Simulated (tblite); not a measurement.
## C7H22Si3: geometry relaxation (part 1 of 2)

The run: geometry relaxation of C7H22Si3. Method and program: GFN2-xTB geometry optimisation, gas phase (tblite 0.8.0).

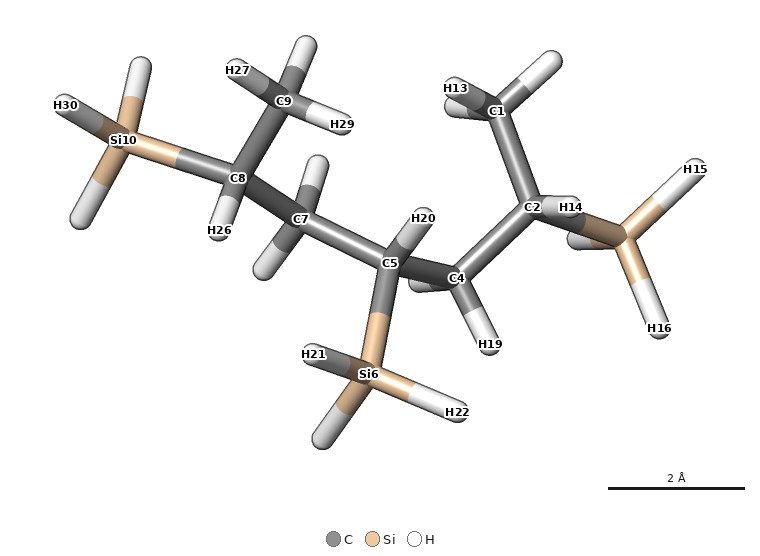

*The structure as given in the input (stick view, seen at a tilt; atoms are numbered from 1 in the order of the input).*

### Input
```
{"job": {"xc": "GFN2-xTB", "basis": "xTB", "kind": "relax"}, "charge": 0, "multiplicity": 1}
C      1.954700     1.187100     0.860900
C      2.356100    -0.180100     0.309400
Si     4.192600    -0.177000    -0.302500
C      1.383300    -0.716500    -0.771600
C     -0.078200    -0.932400    -0.246100
Si    -0.777800    -2.657700    -0.792800
C     -0.974400     0.256300    -0.719000
C     -2.347800     0.393200    -0.006700
C     -2.205200     0.631700     1.499900
Si    -3.446100     1.749600    -0.838400
H      2.662100     1.558600     1.600200
H      1.878100     1.931300     0.061900
H      0.969800     1.143200     1.373000
H      2.361800    -0.891400     1.157100
H      5.075700     0.275500     0.795800
H      4.558700    -1.541800    -0.725200
H      4.303300     0.764600    -1.450400
H      1.385400    -0.057700    -1.633000
H      1.792400    -1.671700    -1.125500
H     -0.049600    -0.978900     0.845900
H     -2.110500    -2.864800    -0.171200
H      0.156700    -3.715800    -0.328200
H     -0.880900    -2.688000    -2.257300
H     -0.437300     1.188200    -0.570500
H     -1.127700     0.175400    -1.797800
H     -2.936400    -0.536200    -0.144300
H     -3.186300     0.778900     1.975100
H     -1.611400     1.530600     1.706700
H     -1.733100    -0.212600     1.997800
H     -4.765600     1.796800    -0.169000
H     -3.609100     1.424800    -2.280800
H     -2.768500     3.068300    -0.705200
```

The first line tells a small driver script what to run in tblite; the rest is the geometry in Å.

Launch command:
```bash
OMP_NUM_THREADS=1 python <driver script> task.json out
```

### What the program printed
```
step      E/eV     max force
  0    -853.96109    0.869
  1    -854.01454    0.359
  2    -854.04377    0.312
  3    -854.06598    0.250
  4    -854.07770    0.185
  5    -854.08564    0.208
  6    -854.09170    0.181
  7    -854.09658    0.110
  8    -854.09969    0.083
  9    -854.10220    0.101
 10    -854.10467    0.108
 11    -854.10708    0.110
 12    -854.10910    0.098
 13    -854.11076    0.073
 14    -854.11240    0.079
 15    -854.11399    0.089
 16    -854.11507    0.060
 17    -854.11558    0.036
 18    -854.11558    0.036
 19    -854.11575    0.033
 20    -854.11621    0.029
 21    -854.11633    0.028
 22    -854.11671    0.027
 23    -854.11687    0.025
 24    -854.11703    0.021
 25    -854.11715    0.018
 26    -854.11729    0.020
 27    -854.11740    0.019
 28    -854.11752    0.020
 29    -854.11765    0.025
 30    -854.11781    0.027
 31    -854.11798    0.025
 32    -854.11813    0.025
 33    -854.11828    0.025
 34    -854.11843    0.022
 35    -854.11860    0.024
 36    -854.11875    0.024
 37    -854.11889    0.020
 38    -854.11902    0.021
 39    -854.11913    0.021
 40    -854.11924    0.018
 41    -854.11934    0.021
 42    -854.11945    0.022
 43    -854.11957    0.024
 44    -854.11971    0.025
 45    -854.11987    0.022
 46    -854.12003    0.029
 47    -854.12018    0.024
 48    -854.12030    0.017
 49    -854.12040    0.017
 50    -854.12050    0.019
 51    -854.12061    0.022
 52    -854.12072    0.023
 53    -854.12083    0.025
 54    -854.12093    0.018
 55    -854.12106    0.027
 56    -854.12119    0.027
 57    -854.12131    0.021
 58    -854.12141    0.018
 59    -854.12151    0.019
 60    -854.12164    0.024
 61    -854.12177    0.022
 62    -854.12188    0.023
 63    -854.12197    0.020
 64    -854.12206    0.020
 65    -854.12218    0.021
 66    -854.12234    0.027
 67    -854.12251    0.029
 68    -854.12272    0.028
 69    -854.12297    0.030
 70    -854.12325    0.030
 71    -854.12350    0.026
 72    -854.12368    0.023
 73    -854.12381    0.022
 74    -854.12396    0.028
 75    -854.12411    0.027
 76    -854.12423    0.016
 77    -854.12431    0.017
 78    -854.12438    0.015
 79    -854.12444    0.017
 80    -854.12451    0.019
 81    -854.12461    0.023
 82    -854.12474    0.024
 83    -854.12490    0.028
 84    -854.12506    0.026
 85    -854.12518    0.017
 86    -854.12526    0.015
 87    -854.12533    0.016
 88    -854.12541    0.019
 89    -854.12549    0.021
 90    -854.12556    0.014
 91    -854.12563    0.014
 92    -854.12569    0.016
 93    -854.12577    0.018
 94    -854.12586    0.016
 95    -854.12595    0.019
 96    -854.12605    0.021
 97    -854.12616    0.024
 98    -854.12626    0.023
 99    -854.12636    0.017
100    -854.12644    0.016
101    -854.12652    0.020
102    -854.12660    0.021
103    -854.12670    0.022
104    -854.12680    0.018
105    -854.12690    0.018
106    -854.12700    0.024
107    -854.12714    0.025
108    -854.12728    0.029
109    -854.12742    0.022
110    -854.12755    0.023
111    -854.12770    0.033
112    -854.12791    0.039
113    -854.12813    0.031
114    -854.12830    0.024
115    -854.12841    0.020
116    -854.12848    0.024
117    -854.12859    0.026
118    -854.12870    0.018
119    -854.12885    0.019
120    -854.12895    0.020
121    -854.12912    0.029
122    -854.12929    0.027
123    -854.12944    0.020
124    -854.12953    0.021
125    -854.12962    0.019
126    -854.12971    0.020
127    -854.12980    0.019
128    -854.12986    0.017
129    -854.12991    0.012
130    -854.12997    0.016
131    -854.13003    0.014
132    -854.13009    0.015
133    -854.13015    0.015
134    -854.13021    0.013
135    -854.13025    0.011
136    -854.13029    0.011
137    -854.13032    0.009
138    -854.13035    0.010
139    -854.13038    0.011
140    -854.13041    0.011
141    -854.13044    0.012
142    -854.13048    0.013
143    -854.13052    0.012
144    -854.13055    0.011
145    -854.13059    0.011
146    -854.13062    0.012
147    -854.13065    0.012
148    -854.13069    0.012
149    -854.13074    0.011
150    -854.13078    0.011
151    -854.13082    0.013
152    -854.13085    0.015
153    -854.13090    0.017
154    -854.13096    0.015
155    -854.13103    0.017
156    -854.13109    0.020
157    -854.13116    0.017
158    -854.13123    0.017
159    -854.13128    0.013
160    -854.13133    0.013
161    -854.13137    0.014
162    -854.13143    0.020
163    -854.13150    0.022
164    -854.13158    0.015
165    -854.13164    0.015
166    -854.13170    0.015
167    -854.13176    0.019
168    -854.13183    0.015
169    -854.13190    0.015
170    -854.13198    0.016
171    -854.13207    0.021
172    -854.13216    0.026
173    -854.13225    0.021
174    -854.13234    0.016
175    -854.13243    0.021
176    -854.13254    0.024
177    -854.13266    0.022
178    -854.13276    0.020
179    -854.13285    0.017
180    -854.13294    0.025
181    -854.13304    0.022
182    -854.13314    0.017
183    -854.13320    0.016
184    -854.13326    0.015
185    -854.13333    0.016
186    -854.13340    0.015
187    -854.13347    0.017
188    -854.13354    0.018
189    -854.13361    0.022
190    -854.13366    0.018
191    -854.13370    0.011
192    -854.13373    0.011
193    -854.13375    0.009
194    -854.13378    0.010
195    -854.13380    0.009
196    -854.13383    0.010
197    -854.13385    0.009
198    -854.13388    0.011
199    -854.13390    0.011
200    -854.13394    0.013
201    -854.13398    0.013
202    -854.13402    0.015
203    -854.13407    0.016
204    -854.13413    0.015
205    -854.13419    0.018
206    -854.13425    0.016
207    -854.13431    0.020
208    -854.13439    0.025
209    -854.13451    0.028
210    -854.13472    0.045
211    -854.13504    0.052
212    -854.13545    0.052
213    -854.13585    0.053
214    -854.13646    0.052
215    -854.13702    0.056
216    -854.13802    0.071
217    -854.13865    0.063
218    -854.13905    0.122
219    -854.13979    0.054
220    -854.14023    0.045
221    -854.14122    0.063
222    -854.14165    0.053
223    -854.14250    0.044
224    -854.14319    0.041
225    -854.14423    0.059
226    -854.14529    0.081
227    -854.14608    0.097
228    -854.14748    0.057
229    -854.14877    0.064
230    -854.15038    0.091
231    -854.15207    0.110
232    -854.15362    0.099
233    -854.15530    0.074
234    -854.15720    0.086
235    -854.15888    0.107
236    -854.16127    0.143
237    -854.16376    0.097
238    -854.16681    0.100
239    -854.16879    0.082
240    -854.17143    0.081
241    -854.17310    0.069
242    -854.17457    0.090
243    -854.17587    0.084
244    -854.17713    0.068
245    -854.17833    0.070
246    -854.17920    0.073
247    -854.18019    0.062
248    -854.18116    0.059
249    -854.18190    0.042
250    -854.18243    0.041
251    -854.18293    0.042
252    -854.18349    0.046
253    -854.18402    0.045
254    -854.18445    0.039
255    -854.18477    0.032
256    -854.18501    0.028
257    -854.18523    0.027
258    -854.18543    0.028
259    -854.18565    0.030
260    -854.18588    0.027
261    -854.18609    0.025
262    -854.18630    0.026
263    -854.18651    0.028
264    -854.18672    0.028
265    -854.18692    0.029
266    -854.18711    0.028
267    -854.18734    0.030
268    -854.18765    0.044
269    -854.18802    0.043
270    -854.18835    0.044
271    -854.18863    0.041
272    -854.18892    0.043
273    -854.18935    0.049
274    -854.18996    0.052
275    -854.19059    0.039
276    -854.19105    0.031
277    -854.19139    0.033
278    -854.19178    0.046
279    -854.19228    0.047
280    -854.19280    0.039
281    -854.19327    0.037
282    -854.19368    0.043
283    -854.19406    0.058
284    -854.19449    0.035
285    -854.19496    0.035
286    -854.19524    0.036
287    -854.19559    0.046
288    -854.19599    0.046
289    -854.19635    0.029
290    -854.19661    0.029
291    -854.19682    0.038
292    -854.19706    0.037
293    -854.19736    0.040
294    -854.19765    0.038
295    -854.19787    0.039
296    -854.19805    0.028
297    -854.19822    0.024
298    -854.19838    0.028
299    -854.19849    0.021
300    -854.19860    0.017
301    -854.19871    0.023
302    -854.19882    0.021
303    -854.19893    0.019
304    -854.19906    0.024
305    -854.19920    0.021
306    -854.19934    0.022
307    -854.19945    0.018
308    -854.19954    0.023
309    -854.19962    0.024
310    -854.19973    0.027
311    -854.19984    0.024
312    -854.19995    0.020
313    -854.20005    0.016
314    -854.20013    0.022
315    -854.20021    0.021
316    -854.20029    0.014
317    -854.20035    0.013
318    -854.20042    0.014
319    -854.20049    0.016
320    -854.20057    0.016
321    -854.20063    0.014
322    -854.20069    0.020
323    -854.20075    0.024
324    -854.20080    0.021
325    -854.20087    0.016
326    -854.20092    0.013
327    -854.20096    0.016
328    -854.20100    0.014
329    -854.20104    0.014
330    -854.20108    0.014
331    -854.20113    0.016
332    -854.20118    0.020
333    -854.20125    0.018
334    -854.20131    0.016
335    -854.20138    0.016
336    -854.20144    0.020
337    -854.20149    0.016
338    -854.20153    0.013
339    -854.20157    0.014
340    -854.20161    0.014
341    -854.20166    0.019
342    -854.20171    0.018
343    -854.20176    0.016
344    -854.20181    0.016
345    -854.20186    0.018
346    -854.20191    0.017
347    -854.20196    0.014
348    -854.20201    0.012
349    -854.20204    0.010
350    -854.20207    0.011
351    -854.20210    0.011
352    -854.20212    0.009
353    -854.20215    0.012
354    -854.20218    0.011
355    -854.20222    0.011
356    -854.20225    0.011
357    -854.20228    0.011
358    -854.20231    0.010
359    -854.20234    0.013
360    -854.20238    0.015
361    -854.20242    0.013
362    -854.20246    0.013
363    -854.20250    0.012
364    -854.20254    0.012
365    -854.20258    0.013
366    -854.20262    0.011
367    -854.20265    0.010
368    -854.20268    0.012
369    -854.20271    0.016
370    -854.20275    0.016
371    -854.20278    0.011
372    -854.20280    0.010
373    -854.20283    0.010
374    -854.20285    0.012
375    -854.20287    0.009
376    -854.20289    0.008
377    -854.20290    0.012
378    -854.20292    0.011
379    -854.20293    0.009
380    -854.20294    0.006
381    -854.20295    0.005
382    -854.20296    0.006
383    -854.20297    0.010
384    -854.20298    0.010
385    -854.20299    0.006
386    -854.20300    0.005
387    -854.20301    0.005
388    -854.20301    0.007
389    -854.20302    0.007
390    -854.20303    0.005
391    -854.20304    0.007
392    -854.20305    0.010
393    -854.20307    0.011
394    -854.20308    0.009
395    -854.20309    0.006
396    -854.20310    0.005
397    -854.20311    0.007
398    -854.20312    0.007
399    -854.20313    0.005
400    -854.20313    0.006
401    -854.20314    0.006
402    -854.20314    0.006
403    -854.20315    0.005
404    -854.20316    0.005
405    -854.20316    0.006
406    -854.20317    0.006
407    -854.20317    0.005
408    -854.20318    0.004
409    -854.20318    0.004
```

### Trajectory as extended XYZ (Å, eV, eV/Å), 7 of the 12 frames kept, from step=0 to step=409
```
32
Properties=species:S:1:pos:R:3:forces:R:3 step=0 energy=-853.96109
C     1.9547    1.1871    0.8609   -0.7070   0.1000   0.1450
C     2.3561   -0.1801    0.3094    0.3440  -0.2070  -0.0390
Si    4.1926   -0.1770   -0.3025   -0.2760   0.2690  -0.1990
C     1.3833   -0.7165   -0.7716   -0.0790  -0.3230   0.8030
C    -0.0782   -0.9324   -0.2461   -0.0310   0.0290  -0.7470
Si   -0.7778   -2.6577   -0.7928    0.0840   0.3360   0.2240
C    -0.9744    0.2563   -0.7190   -0.2550  -0.4510   0.5800
C    -2.3478    0.3932   -0.0067   -0.1790  -0.0920  -0.3460
C    -2.2052    0.6317    1.4999   -0.1710   0.2550   0.0610
Si   -3.4461    1.7496   -0.8384    0.3100   0.1070  -0.0300
H     2.6621    1.5586    1.6002    0.1170  -0.1070  -0.0810
H     1.8781    1.9313    0.0619    0.0650  -0.1640   0.1010
H     0.9698    1.1432    1.3730    0.5030  -0.0280  -0.3390
H     2.3618   -0.8914    1.1571   -0.2590   0.1280  -0.2010
H     5.0757    0.2755    0.7958   -0.1750  -0.1020  -0.2120
H     4.5587   -1.5418   -0.7252   -0.0330   0.1970   0.0610
H     4.3033    0.7646   -1.4504    0.0240  -0.2680   0.3000
H     1.3854   -0.0577   -1.6330   -0.1130   0.2220  -0.0560
H     1.7924   -1.6717   -1.1255   -0.0680   0.0620   0.0930
H    -0.0496   -0.9789    0.8459    0.0710   0.2850  -0.0420
H    -2.1105   -2.8648   -0.1712    0.3260  -0.0250  -0.1670
H     0.1567   -3.7158   -0.3282   -0.2460   0.2580  -0.1040
H    -0.8809   -2.6880   -2.2573   -0.0180  -0.0350   0.0900
H    -0.4373    1.1882   -0.5705    0.1350   0.1540   0.1570
H    -1.1277    0.1754   -1.7978   -0.0940  -0.1610   0.0250
H    -2.9364   -0.5362   -0.1443    0.4400   0.1090   0.0840
H    -3.1863    0.7789    1.9751    0.2570  -0.0650  -0.2340
H    -1.6114    1.5306    1.7067   -0.0930  -0.2090  -0.1250
H    -1.7331   -0.2126    1.9978    0.0380  -0.0160  -0.0190
H    -4.7656    1.7968   -0.1690    0.2690  -0.0170  -0.1400
H    -3.6091    1.4248   -2.2808    0.0250   0.0810   0.3990
H    -2.7685    3.0683   -0.7052   -0.2130  -0.3230  -0.0430
```

The GFN2-xTB geometry optimisation behind this (32 atoms in its input) took 9.2 s (wall time) on one thread of Arm Neoverse N1. The host was shared with other jobs, which can slow a run.
